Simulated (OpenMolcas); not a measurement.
# Ti³⁺ complex: multiconfigurational calculation

Ti³⁺ with 6 ligands (CN; octahedron, 2.05 Å), neutralised by 6 outer point charges of +0.5 e, whose field is part of the energies. Computed at this level: state-averaged CASSCF, active space 1 electron in the shell 3d, basis ANO-RCC-VDZP on the metal and ANO-RCC-VDZP on the ligands, DKH2 scalar Hamiltonian, spin-orbit coupling by RASSI with atomic mean-field integrals (OpenMolcas).

## The input
```
&GATEWAY
Coord
13

Ti 0.0 0.0 0.0
C 2.050000 0.000000 0.000000
N 3.210000 0.000000 0.000000
C 0.000000 2.050000 0.000000
N 0.000000 3.210000 0.000000
C -2.050000 0.000000 0.000000
N -3.210000 0.000000 0.000000
C 0.000000 -2.050000 0.000000
N 0.000000 -3.210000 0.000000
C 0.000000 0.000000 2.050000
N 0.000000 0.000000 3.210000
C 0.000000 0.000000 -2.050000
N 0.000000 0.000000 -3.210000
Basis=Ti.ANO-RCC-VDZP,C.ANO-RCC-VDZP,N.ANO-RCC-VDZP
Group=XYZ
NoMove
AngMom=0.0 0.0 0.0
AMFI
RICD
XField
3 Angstrom 0
5.810000 0.000000 0.000000 0.500000
0.000000 5.810000 0.000000 0.500000
0.000000 0.000000 5.810000 0.500000
&SEWARD
&RASSCF
FileOrb=start.orb
Symmetry=1
Spin=2
nActEl=1 0 0
Inactive=24 27
Ras2=5 0
CIRoot=5 5 1
SDav=5
CIMx=300
Iter=150 100
PrWF=0.3
OrbListing=Nothing
MaxOrb=1
LevShft=1.0
>>> COPY $Project.JobIph JOB001
&RASSI
NrOfJobIphs=1 5
1 2 3 4 5
IphNames
JOB001
EJob
SpinOrbit
DIPRint=1.0
SOCoupling=1000.0
Subsets=2
Property=9
'ANGMOM' 1 'ANGMOM' 2 'ANGMOM' 3 'MLTPL  1' 1 'MLTPL  1' 2 'MLTPL  1' 3
'AMFI' 1 'AMFI' 2 'AMFI' 3
SOProperty=3
'ANGMOM' 1 'ANGMOM' 2 'ANGMOM' 3
```

The file start.orb holds starting orbitals from an earlier step. A driver script formed the levels outside the program, from RASSI's spin-orbit matrix and the active-space energies, averaged over the components of each term or state.

Run as:
```bash
OMP_NUM_THREADS=1 MOLCAS_MEM=2457 MOLCAS_PROJECT=a pymolcas a.inp > a.log  # once for each step of the input, in one work folder
```

## The program's output (extracts)
```
--- SEWARD ---
Basis set label: TI.ANO-RCC...5S4P2D1F.

      Electronic valence basis set:
      ------------------
      Associated Effective Charge  22.000000 au
      Associated Actual Charge     22.000000 au
      Nuclear Model: Point charge

      Shell  nPrim  nBasis  Cartesian Spherical Contaminant
         s      21       5        X
         p      15       4        X
         d      10       2                 X
         f       6       1                 X
                  Relativistic Douglas-Kroll-Hess integrals:
                    - DKH order of Hamiltonian: 2
                    - DKH order of Properties : 0
                  Atomic mean-field integrals
--- RASSCF ---
Wave function specifications:
      -----------------------------

      Number of closed shell electrons         102
      Number of electrons in active shells       1
      Max number of holes in RAS1 space          0
      Max nr of electrons in RAS3 space          0
      Number of inactive orbitals               51
      Number of active orbitals                  5
      Number of secondary orbitals             146
      Spin quantum number                      0.5
      State symmetry                             1
Orbital specifications:
      -----------------------

      Symmetry species                           1   2
                                                ag  au
      Frozen orbitals                            0   0
      Inactive orbitals                         24  27
      Active orbitals                            5   0
      RAS1 orbitals                              0   0
      RAS2 orbitals                              5   0
      RAS3 orbitals                              0   0
      Secondary orbitals                        70  76
      Deleted orbitals                           0   0
      Number of basis functions                 99 103
      Number of CSFs                             5
      Number of root(s) required                 5
      Iter CI   SX   CI       RASSCF       Energy    max ROT     max BLB   max BLB  Level Ln srch  Step   QN
          iter iter root      energy       change     param      element    value   shift minimum  type update
 Nr of preliminary CI iterations:   1
      Total energies have been shifted. Add                -1000.00 au
        1   1   11    0  -407.48822605    0.00E+00  -9.91E-02   23  27 1 -2.50E-01*  0.66   0.00    SX    NO
        2   1   10    0  -407.73312045   -2.45E-01*  5.24E-02   23  27 1 -1.52E-01*  0.83   0.00    SX    NO
        3   1   10    0  -407.78994299   -5.68E-02* -3.15E-02   23  27 1 -9.39E-02*  0.86   0.00    SX    NO
        4   1   10    0  -407.81022179   -2.03E-02*  1.90E-02   24  29 1 -5.75E-02*  0.87   0.00    SX    NO
        5   1   10    0  -407.81817480   -7.95E-03*  2.47E-02   23  27 1 -3.59E-02*  0.87   2.50    LS   YES
        6   1    9    0  -407.82324207   -5.07E-03* -1.63E-02   24  29 1 -6.95E-03*  0.88   1.34    QN   YES
        7   1    9    0  -407.82385676   -6.15E-04* -9.32E-03   13  30 1  3.51E-03*  0.88   1.29    QN   YES
        8   1    8    0  -407.82395619   -9.94E-05* -4.34E-03   13  36 1 -2.42E-03*  0.87   1.47    LS   YES
        9   1    8    0  -407.82396769   -1.15E-05*  1.41E-03   13  36 1 -2.79E-03*  0.87   1.02    QN   YES
       10   1    8    0  -407.82398330   -1.56E-05*  1.04E-03   13  36 1 -1.18E-03*  0.87   1.74    LS   YES
       11   1    7    0  -407.82398669   -3.39E-06*  3.01E-04    4  38 2  3.57E-04*  0.87   0.99    QN   YES
       12   1    7    0  -407.82398769   -1.00E-06*  2.24E-04   19  28 2 -1.58E-04*  0.87   1.75    LS   YES
       13   1    7    0  -407.82398792   -2.31E-07*  6.09E-05   13  30 1 -9.02E-05   0.87   1.02    QN   YES
       14   1    6    0  -407.82398799   -6.71E-08*  4.09E-05   13  30 1 -4.72E-05   0.87   1.67    LS   YES
       15   1    6    0  -407.82398800   -1.80E-08*  2.61E-05   27  43 2  2.73E-05   0.87   1.31    QN   YES
       16   1    5    0  -407.82398801   -6.91E-09  -1.66E-05   27  43 2  1.33E-05   0.87   1.43    QN   YES
      Convergence after 16 iterations
       17   1    5    0  -407.82398801   -2.01E-09  -1.66E-05   13  30 1  5.29E-06   0.87   1.43    QN   YES
      Natural orbitals and occupation numbers for root  1
      sym 1:   0.000000   1.000000  -0.000000  -0.000000   0.000000
      Natural orbitals and occupation numbers for root  2
      sym 1:   0.000000  -0.000000   0.000000   1.000000   0.000000
      Natural orbitals and occupation numbers for root  3
      sym 1:   1.000000   0.000000  -0.000000   0.000000   0.000000
::    RASSCF root number  1 Total energy:  -1407.88308736
::    RASSCF root number  2 Total energy:  -1407.88308736
::    RASSCF root number  3 Total energy:  -1407.88308736
::    RASSCF root number  4 Total energy:  -1407.73533900
::    RASSCF root number  5 Total energy:  -1407.73533900
--- RASSI ---
SPIN-FREE ENERGIES:
  (Shifted by EMIN (a.u.) =      -1407.8830873563)

 SF State       Relative EMIN(au)   Rel lowest level(eV)    D:o, cm**(-1)

     1             0.0000000000        0.0000000000              0.0000
     2             0.0000000000        0.0000000000              0.0000
     3             0.0000000000        0.0000000000              0.0000
     4             0.1477483595        4.0204376769          32427.0167
     5             0.1477483595        4.0204376769          32427.0167
     Dipole printing threshold changed to   1.00000000E+00
Eigenvalues of complex Hamiltonian:
   -----------------------------------
  (Shifted by EMIN (a.u.) =      -1407.8830873563)

 SO State       Relative EMIN(au)   Rel lowest level(eV)    D:o, cm**(-1)

     1            -0.0002552679        0.0000000000              0.0000
     2            -0.0002552679        0.0000000000              0.0000
     3            -0.0002552679        0.0000000000              0.0000
     4            -0.0002552679        0.0000000000              0.0000
     5             0.0005039016        0.0206580545            166.6184
     6             0.0005039016        0.0206580545            166.6184
     7             0.1477516766        4.0274741347          32483.7696
     8             0.1477516766        4.0274741347          32483.7696
     9             0.1477516766        4.0274741347          32483.7696
    10             0.1477516766        4.0274741347          32483.7696
Weights of the five most important spin-orbit-free states for each spin-orbit state.

 SO State  Total energy (au)           Spin-free states, spin, and weights
 -------------------------------------------------------------------------------------------------------
    1        -0.000255       3 0.5  0.6666    1 0.5  0.1667    2 0.5  0.1667    4 0.5  0.0000    5 0.5  0.0000
    2        -0.000255       3 0.5  0.6666    1 0.5  0.1667    2 0.5  0.1667    4 0.5  0.0000    5 0.5  0.0000
    3        -0.000255       2 0.5  0.5000    1 0.5  0.5000    5 0.5  0.0000    3 0.5  0.0000    4 0.5  0.0000
    4        -0.000255       2 0.5  0.5000    1 0.5  0.5000    5 0.5  0.0000    3 0.5  0.0000    4 0.5  0.0000
    5         0.000504       3 0.5  0.3333    1 0.5  0.3333    2 0.5  0.3333    5 0.5  0.0000    4 0.5  0.0000
    6         0.000504       1 0.5  0.3333    2 0.5  0.3333    3 0.5  0.3333    5 0.5  0.0000    4 0.5  0.0000
    7         0.147752       5 0.5  1.0000    2 0.5  0.0000    1 0.5  0.0000    3 0.5  0.0000    4 0.5  0.0000
    8         0.147752       5 0.5  1.0000    2 0.5  0.0000    1 0.5  0.0000    3 0.5  0.0000    4 0.5  0.0000
    9         0.147752       4 0.5  1.0000    3 0.5  0.0000    1 0.5  0.0000    2 0.5  0.0000    5 0.5  0.0000
   10         0.147752       4 0.5  1.0000    3 0.5  0.0000    1 0.5  0.0000    2 0.5  0.0000    5 0.5  0.0000
 -------------------------------------------------------------------------------------------------------
```

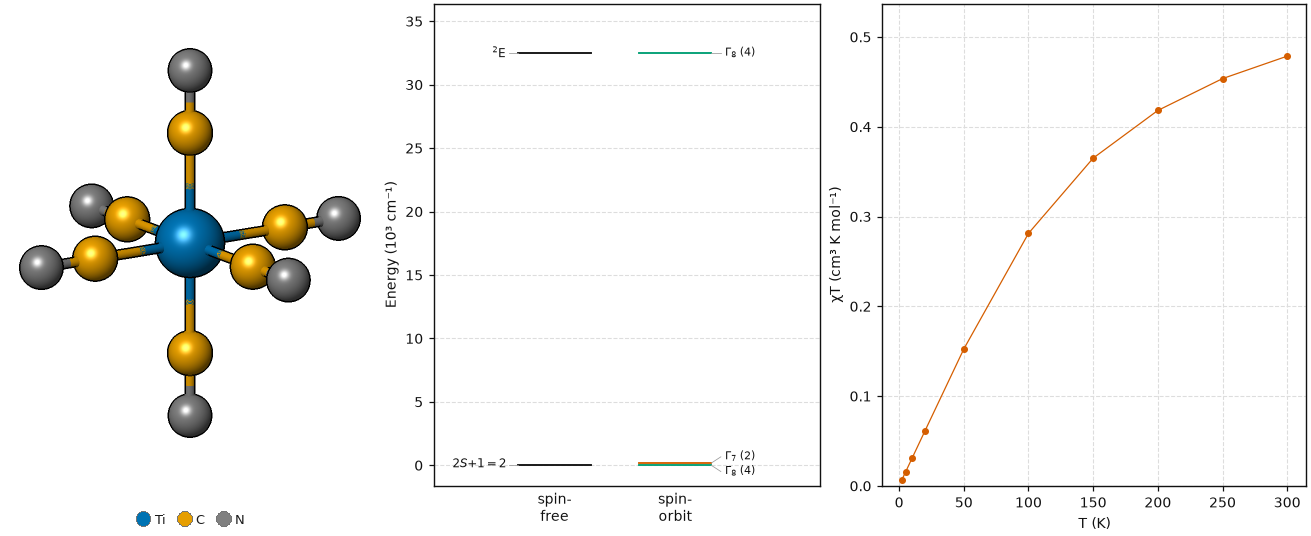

*Ti³⁺ (3d) with 6 ligands, CN⁻ (bound by C), at 2.05 Å (arrangement: octahedron, Oh), neutralised by outer point charges of +0.5 e, and its levels and susceptibility. Labels give the representation in O, Td, D4 or D3 as the site allows (double group for half-integer spin) where it could be assigned and, in brackets, the degeneracy; spin-free states, where drawn, share the zero of the spin-orbit levels. Powder susceptibility by Van Vleck's formula.*

The ground level is Γ₈, 4-fold degenerate, 100 % from states of spin multiplicity 2. The next level lies at 167 cm⁻¹ (Γ₇). A ligand-field fit to the spin-free states gives |10Dq| = 32,400 cm⁻¹. χT is 0.00638 cm³ K mol⁻¹ at 2 K and 0.479 at 300 K, an effective moment of 1.96 μB. The active orbitals hold 82 to 86 % metal character (Löwdin), and the Mulliken charge of the metal is +0.99.

## Summary

```tsv
quantity	value
outcome	converged
energy of the lowest spin-free term	−1407.88309 hartree
energy of the lowest spin-orbit level	−1407.88334 hartree
largest spread among components of a term	0.0 cm⁻¹
hardware	1 thread of Arm Neoverse V2, 24 GiB of memory available, shared host
wall time	21 s
peak memory	0.18 GiB
```

## Notes

To bear in mind: covalent bonds, ligand orbitals missing from the active space; distances are set from ionic radii, not optimised.
